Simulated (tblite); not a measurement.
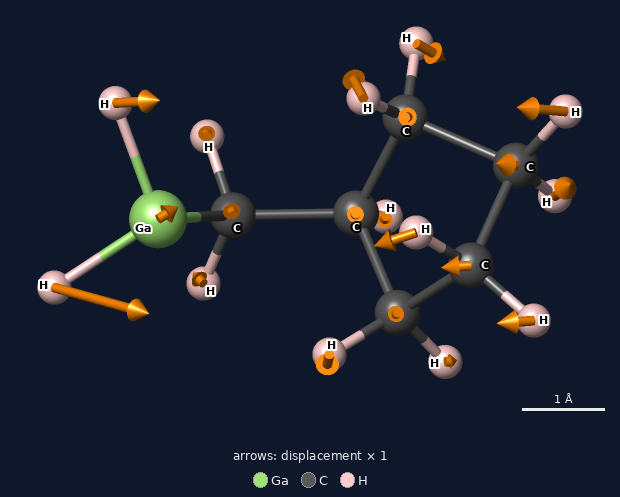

A relaxation of C$_{6}$H$_{13}$Ga. The starting structure is drawn; orange arrows show the displacements, at their true length. The two geometries are superimposed by the best rigid fit.

Style: ball-and-stick. Shown at a tilt.

Theory: GFN2-xTB geometry optimisation, gas phase in tblite. 

### Which element moves most?

Hydrogen: up to 1.60 Å, against 0.37 Å for carbon.

### What happened in the run?

Over 133 geometry steps the energy falls by 1.296 eV. An H atom moves most after the best rigid fit: 1.60 Å. By element the largest moves are H 1.60 Å, C 0.37 Å, Ga 0.31 Å. Some distances before and after: Ga–H 1.537 → 1.583 Å, C–C 1.500 → 1.543 Å, C–H 1.136 → 1.099 Å, C–H 1.111 → 1.092 Å. Among the angles between lasting bonds that change: C–Ga–H 100.6° → 123.8°, C–Ga–H 107.0° → 124.8°, Ga–C–C 117.9° → 109.1°. Among other motions, torsion angles change about C–C by about 25°, C–C by about 20°. Cost: 0.95 s on 1 thread of Arm Neoverse V1 (shared host).
